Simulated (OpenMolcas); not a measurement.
## Single-point calculation, with input and output: C8H4Cr (part 3 of 3)

C8H4Cr (Cr(CCH)4), multiplicity 5, SMILES C#[C][Cr]([C]#C)([C]#C)[C]#C; NEVPT2/ANO-RCC-VDZ, DKH2 (OpenMolcas 26.06). The run did not end well. The geometry is that of the parent species in another charge or spin state. The geometry comes from this level: GFN2-xTB.

Geometry of the input (Å):
```
Cr 0.0021  -0.0008  -0.0040
C  0.0002  0.0010  1.9336
C  -0.0036  -0.0016  3.1453
H  -0.0105  -0.0023  4.2007
C  1.8300  -0.0005  -0.6476
C  2.9735  -0.0004  -1.0484
H  3.9703  0.0003  -1.3952
C  -0.9116  1.5821  -0.6495
C  -1.4811  2.5738  -1.0503
H  -1.9772  3.4372  -1.4005
C  -0.9156  -1.5810  -0.6484
C  -1.4883  -2.5722  -1.0456
H  -1.9883  -3.4356  -1.3900
```

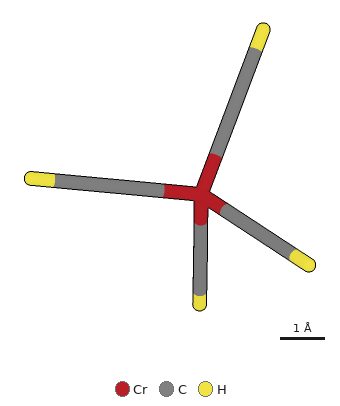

Fig. 1: The input geometry (stick view, seen at a tilt). Sticks mark near contacts.

### Log, continued
```
      140   5   21    1  -354.55913778   -5.32E-06*  4.46E-03   14 104 1 -5.66E-04*  0.38   0.65    QN   YES    0:00:00
      141   5   21    1  -354.55914265   -4.86E-06*  1.48E-02   15 107 1 -3.60E-04*  0.38   2.00    QN   YES    0:00:00
      142   7   18    1  -354.55914097    1.67E-06*  6.06E-03   15 107 1 -6.07E-04*  0.38   0.39    LS   YES    0:00:00
      143   6   17    1  -354.55914561   -4.63E-06* -1.05E-02   15 107 1 -8.28E-04*  0.38   1.38    QN   YES    0:00:00
      144   7   21    1  -354.55913778    7.83E-06* -5.37E-03   14  41 1 -4.75E-04*  0.38   0.24    LS   YES    0:00:00
      145   5   20    1  -354.55914614   -8.37E-06*  6.81E-03   14  38 1  3.10E-04*  0.38   1.47    QN   YES    0:00:00
      146   6   16    1  -354.55914543    7.17E-07*  2.91E-03   15 107 1 -5.20E-04*  0.38   0.37    LS   YES    0:00:00
      147   6   17    1  -354.55914755   -2.12E-06* -6.51E-03   15 107 1 -6.69E-04*  0.38   1.35    QN   YES    0:00:00
      148   7   20    1  -354.55914323    4.32E-06* -3.33E-03   14  41 1 -3.61E-04*  0.38   0.25    LS   YES    0:00:00
      149   5   18    1  -354.55914810   -4.87E-06*  5.16E-03   14  38 1  2.74E-04*  0.38   1.45    QN   YES    0:00:00
      150   6   15    1  -354.55914795    1.44E-07*  2.13E-03   15 107 1 -4.01E-04*  0.38   0.40    LS   YES    0:00:00
      151   6   16    1  -354.55914932   -1.37E-06*  9.90E-03   14 104 1 -5.16E-04*  0.38   1.32    QN   YES    0:00:00
      152   7   21    1  -354.55913434    1.50E-05*  5.78E-03   14  95 1 -5.45E-04*  0.38   0.13    LS   YES    0:00:00
      153   5   18    1  -354.55914830   -1.40E-05*  9.38E-03   14  95 1 -3.38E-04*  0.38   1.56    QN   YES    0:00:00
      154   6   15    1  -354.55914336    4.94E-06*  4.54E-03   14 104 1 -5.77E-04*  0.38   0.29    LS   YES    0:00:00
      155   6   16    1  -354.55914977   -6.41E-06*  9.97E-03   14 104 1 -6.11E-04*  0.38   1.45    QN   YES    0:00:00
      156   6   19    1  -354.55913743    1.23E-05*  5.47E-03   14 104 1  4.98E-04*  0.38   0.19    LS   YES    0:00:00
      157   5   18    1  -354.55914947   -1.20E-05*  9.11E-03   14 104 1  3.42E-04*  0.38   1.51    QN   YES    0:00:00
      158   6   15    1  -354.55914407    5.40E-06*  4.54E-03   14 104 1 -5.90E-04*  0.38   0.27    LS   YES    0:00:00
      159   5   15    1  -354.55915050   -6.42E-06*  9.26E-03   14 104 1 -5.37E-04*  0.38   1.48    QN   YES    0:00:00
      160   6   19    1  -354.55914098    9.51E-06*  5.08E-03   14 104 1  5.19E-04*  0.38   0.19    LS   YES    0:00:00
      161   5   17    1  -354.55915035   -9.36E-06*  8.59E-03   14 104 1  3.49E-04*  0.38   1.51    QN   YES    0:00:00
      162   6   15    1  -354.55914496    5.39E-06*  4.41E-03   14 104 1 -5.76E-04*  0.38   0.25    LS   YES    0:00:00
      163   5   15    1  -354.55915094   -5.99E-06*  8.68E-03   14 104 1 -4.79E-04*  0.38   1.50    QN   YES    0:00:00
      164   6   18    1  -354.55914322    7.73E-06*  4.75E-03   14 104 1  5.15E-04*  0.38   0.20    LS   YES    0:00:00
      165   5   17    1  -354.55915088   -7.66E-06*  8.17E-03   14 104 1  3.48E-04*  0.38   1.51    QN   YES    0:00:00
      166   6   15    1  -354.55914558    5.31E-06*  4.28E-03   14 104 1 -5.66E-04*  0.38   0.23    LS   YES    0:00:00
      167   5   15    1  -354.55915123   -5.66E-06*  8.17E-03   14 104 1 -4.40E-04*  0.38   1.52    QN   YES    0:00:00
      168   6   18    1  -354.55914477    6.46E-06*  4.45E-03   14 104 1  5.03E-04*  0.38   0.20    LS   YES    0:00:00
      169   5   16    1  -354.55915125   -6.48E-06*  7.71E-03   14 104 1  3.41E-04*  0.38   1.50    QN   YES    0:00:00
      170   6   15    1  -354.55914624    5.01E-06*  4.10E-03   14 104 1 -5.50E-04*  0.38   0.22    LS   YES    0:00:00
      171   5   15    1  -354.55915147   -5.23E-06*  7.63E-03   14 104 1 -4.06E-04*  0.38   1.52    QN   YES    0:00:00
      172   6   17    1  -354.55914604    5.43E-06*  4.14E-03   14 104 1  4.84E-04*  0.38   0.21    LS   YES    0:00:00
      173   5   16    1  -354.55915154   -5.50E-06*  7.17E-03   14 104 1  3.27E-04*  0.38   1.50    QN   YES    0:00:00
      174   6   15    1  -354.55914707    4.47E-06*  3.83E-03   14 104 1 -5.22E-04*  0.38   0.22    LS   YES    0:00:00
      175   5   15    1  -354.55915169   -4.62E-06*  6.98E-03   14 104 1 -3.72E-04*  0.38   1.53    QN   YES    0:00:00
      176   6   16    1  -354.55914724    4.45E-06*  3.77E-03   14 104 1  4.55E-04*  0.38   0.21    LS   YES    0:00:00
      177   5   15    1  -354.55915180   -4.55E-06*  6.49E-03   14 104 1  3.06E-04*  0.38   1.49    QN   YES    0:00:00
      178   6   15    1  -354.55914807    3.73E-06*  3.48E-03   14 104 1 -4.80E-04*  0.38   0.22    LS   YES    0:00:00
      179   5   15    1  -354.55915192   -3.85E-06*  6.20E-03   14 104 1 -3.33E-04*  0.38   1.53    QN   YES    0:00:00
      180   6   16    1  -354.55914844    3.47E-06*  3.34E-03   14 104 1  4.16E-04*  0.38   0.22    LS   YES    0:00:00
      181   5   15    1  -354.55915203   -3.59E-06*  5.70E-03   14 104 1  2.77E-04*  0.38   1.49    QN   YES    0:00:00
      182   6   15    1  -354.55914915    2.88E-06*  3.05E-03   14 104 1 -4.26E-04*  0.38   0.22    LS   YES    0:00:00
      183   5   15    1  -354.55915214   -2.99E-06*  5.32E-03   14 104 1 -2.89E-04*  0.38   1.52    QN   YES    0:00:00
      184   6   15    1  -354.55914960    2.53E-06*  2.86E-03   14 104 1  3.66E-04*  0.38   0.22    LS   YES    0:00:00
      185   5   15    1  -354.55915225   -2.64E-06*  4.81E-03   14 104 1  2.41E-04*  0.38   1.48    QN   YES    0:00:00
      186   6   14    1  -354.55915021    2.04E-06*  2.58E-03   14 104 1 -3.62E-04*  0.38   0.23    LS   YES    0:00:00
      187   5   15    1  -354.55915235   -2.14E-06*  4.39E-03   14 104 1 -2.43E-04*  0.38   1.51    QN   YES    0:00:00
      188   6   15    1  -354.55915066    1.69E-06*  2.34E-03   14 104 1  3.08E-04*  0.38   0.23    LS   YES    0:00:00
      189   5   15    1  -354.55915245   -1.79E-06*  3.91E-03   14 104 1  2.01E-04*  0.38   1.47    QN   YES    0:00:00
      190   6   14    1  -354.55915115    1.30E-06*  2.08E-03   14 104 1 -2.95E-04*  0.38   0.23    LS   YES    0:00:00
      191   5   14    1  -354.55915254   -1.39E-06*  3.46E-03   14 104 1 -1.96E-04*  0.38   1.50    QN   YES    0:00:00
      192   6   14    1  -354.55915154    1.00E-06*  1.83E-03   14 104 1  2.47E-04*  0.38   0.24    LS   YES    0:00:00
      193   5   14    1  -354.55915263   -1.10E-06*  3.03E-03   14 104 1  1.61E-04*  0.38   1.46    QN   YES    0:00:00
      194   6   13    1  -354.55915191    7.22E-07*  1.58E-03   14 104 1 -2.28E-04*  0.38   0.25    LS   YES    0:00:00
      195   5   14    1  -354.55915272   -8.04E-07*  2.59E-03   14 104 1 -1.52E-04*  0.38   1.47    QN   YES    0:00:00
      196   6   14    1  -354.55915223    4.90E-07*  1.33E-03   14 104 1  1.87E-04*  0.38   0.26    LS   YES    0:00:00
      197   5   14    1  -354.55915280   -5.77E-07*  2.26E-03   14 104 1  1.24E-04*  0.38   1.44    QN   YES    0:00:00
      198   6   13    1  -354.55915250    3.05E-07*  1.12E-03   14 104 1 -1.66E-04*  0.38   0.29    LS   YES    0:00:00
      199   5   13    1  -354.55915289   -3.95E-07*  1.89E-03   14 104 1 -1.15E-04*  0.38   1.43    QN   YES    0:00:00
      200   6   13    1  -354.55915272    1.68E-07*  8.97E-04   14 104 1  1.38E-04*  0.38   0.32    LS   YES    0:00:00
      No convergence after200 iterations
      201   5   13    1  -354.55915299   -2.64E-07*  8.97E-04   14 104 1  9.69E-05   0.38   0.32    LS   YES    0:00:00

      ************************************************************************************************************************
                                                      Wave function printout:
                       occupation of active orbitals, and spin coupling of open shells (u,d: Spin up or down)
      ************************************************************************************************************************

      Note: transformation to natural orbitals
      has been made, which may change the order of the CSFs.

      printout of CI-coefficients larger than  0.05 for root  1
      energy=   -1354.559153
      conf/sym  11111111     Coeff  Weight
             7  2u2uuu00   0.98745 0.97505
           373  uuduuuud   0.06266 0.00393
           406  0u2uuu02  -0.07321 0.00536

      Natural orbitals and occupation numbers for root  1
      sym 1:   1.972788   1.000055   1.982446   0.999941   1.000065   1.000268   0.018244   0.026193

      ************************************************************************************************************************
      *                                                    Final results                                                     *
      ************************************************************************************************************************

++    Final optimization conditions:
      ------------------------------

      Average CI energy                           -1354.55915299
      RASSCF energy for state  1                  -1354.55915299
      Super-CI energy                                -0.00000015
      RASSCF energy change                            0.00000000
      Max change in MO coefficients              -9.262E-04
      Max non-diagonal density matrix element     8.974E-04
      Maximum BLB matrix element                  9.686E-05
      (orbital pair  14, 104 in symmetry   1)
      Norm of electronic gradient            4.460E-04
--

      Final state energy(ies):
      ------------------------

::    RASSCF root number  1 Total energy:  -1354.55915299
      Von Neumann Entropy (Root   1) =  2.17576

      Mulliken population analysis for root number:  1
      -----------------------------------------------

++    Molecular charges:
      ------------------

      Mulliken charges per centre
      ---------------------------

                CR1     C2      C3      H4      C5      C6      H7      C8      C9      H10     C11     C12
      Total   22.6439  6.2752  6.2900  0.8868  5.9774  6.0530  0.8282  6.4212  6.2839  0.8892  6.2740  6.2903

      N-E      1.3561 -0.2752 -0.2900  0.1132  0.0226 -0.0530  0.1718 -0.4212 -0.2839  0.1108 -0.2740 -0.2903

                H13
      Total    0.8868

      N-E      0.1132

      Total electronic charge=   76.000000

      Total            charge=   -0.000000
--

      Expectation values of various properties for root number:  1
      -----------------------------------------------------------

++    Molecular properties:
      ---------------------

      Charge (e):
                      =   -0.0000
      Dipole Moment (debye):
      Origin of the operator (angstrom)=    0.0010   -0.0002   -0.0021
                   X=  8.0189E+00               Y=  9.8567E-02               Z= -2.8693E+00           Total=  8.5174E+00
      Quadrupole Moment (debye*angstrom):
      Origin of the operator (angstrom)=    0.0010   -0.0002   -0.0021
                  XX= -4.2041E+01              XY= -6.0477E-02              XZ= -7.9105E+00              YY= -6.3488E+01
                  YZ= -6.3590E-01              ZZ= -6.1413E+01
      In traceless form (debye*angstrom)
                  XX=  2.0410E+01              XY= -9.0715E-02              XZ= -1.1866E+01              YY= -1.1761E+01
                  YZ= -9.5385E-01              ZZ= -8.6485E+00
--

      Mulliken spin population analysis for root number:  1
      ---------------------------------------------------

++    Molecular charges:
      ------------------

      Mulliken spin population per centre
      ---------------------------

                CR1     C2      C3      H4      C5      C6      H7      C8      C9      H10     C11     C12
      Total    2.9406 -0.0444  0.0222 -0.0002  0.4089  0.6170  0.0002  0.0580  0.0205  0.0007 -0.0456  0.0222

                H13
      Total   -0.0002

      Total electronic spin=    4.000000
--

      LoProp population analysis for root number:  1
      -----------------------------------------------

++    LoProp analysis:
      ----------------

++    Static properties:
      ------------------

      LoProp Charges per center

                   CR1      C2       C3       H4       C5       C6       H7       C8       C9       H10
      Nuclear     24.0000   6.0000   6.0000   1.0000   6.0000   6.0000   1.0000   6.0000   6.0000   1.0000
      Electronic -22.4876  -6.4687  -6.2039  -0.8483  -6.0795  -5.9352  -0.7924  -6.6361  -6.1777  -0.8511

      Total        1.5124  -0.4687  -0.2039   0.1517  -0.0795   0.0648   0.2076  -0.6361  -0.1777   0.1489

                   C11      C12      H13
      Nuclear      6.0000   6.0000   1.0000
      Electronic  -6.4670  -6.2043  -0.8483

      Total       -0.4670  -0.2043   0.1517
--

      Natural Bond Order analysis for root number:  1

++    Natural Bond Order analysis
      ---------------------------
      Based on LoProp computed density
      -------------------------------------------------------------------------------------
      Atom A       Atom B       Bond Order
        C5           C6             0.790
      -------------------------------------------------------------------------------------
      NBO located      1.580 electrons involved in    1 bonds.
      NBO located      0.929 non-bonded electrons on atom CR1
      NBO located      0.988 non-bonded electrons on atom CR1
      NBO located      0.996 non-bonded electrons on atom CR1
      NBO located      0.996 non-bonded electrons on atom CR1
      NBO located      1.000 non-bonded electrons on atom CR1
      NBO located      1.000 non-bonded electrons on atom CR1
      NBO located      1.000 non-bonded electrons on atom CR1
      NBO located      1.000 non-bonded electrons on atom CR1
      NBO located      1.000 non-bonded electrons on atom CR1
      NBO located      1.015 non-bonded electrons on atom C2
      NBO located      0.983 non-bonded electrons on atom C2
      NBO located      1.000 non-bonded electrons on atom C3
      NBO located      0.997 non-bonded electrons on atom C5
      NBO located      1.001 non-bonded electrons on atom C6
      NBO located      0.997 non-bonded electrons on atom C8
      NBO located      1.000 non-bonded electrons on atom C9
      NBO located      0.991 non-bonded electrons on atom C11
      NBO located      1.000 non-bonded electrons on atom C12
      The remaining   24.442 electrons are to be considered as diffuse
--

--

      Average orbitals are written to the RASORB file
      Natural orbitals for root   1 are written to the RASORB.1 file
      Spin density orbitals for root   1 are written to the SPDORB.1 file

--- Stop Module: rasscf /rc=_RC_NOT_CONVERGED_ ---
--- Module rasscf spent 1 minute 14 seconds ---

.#######################.
.# Convergence problem #.
.#######################.

    Timing: Wall=79.40 User=76.94 System=2.39
```

### What the run reported

- outcome: not converged
- basis functions: 107
- wall time: 80 s
- peak memory: 0.16 GiB

### Diagnosis

The run did not converge. Its last values aren't those of a finished run.

Hardware used: one thread of Arm Neoverse V2. The host was shared with other jobs.
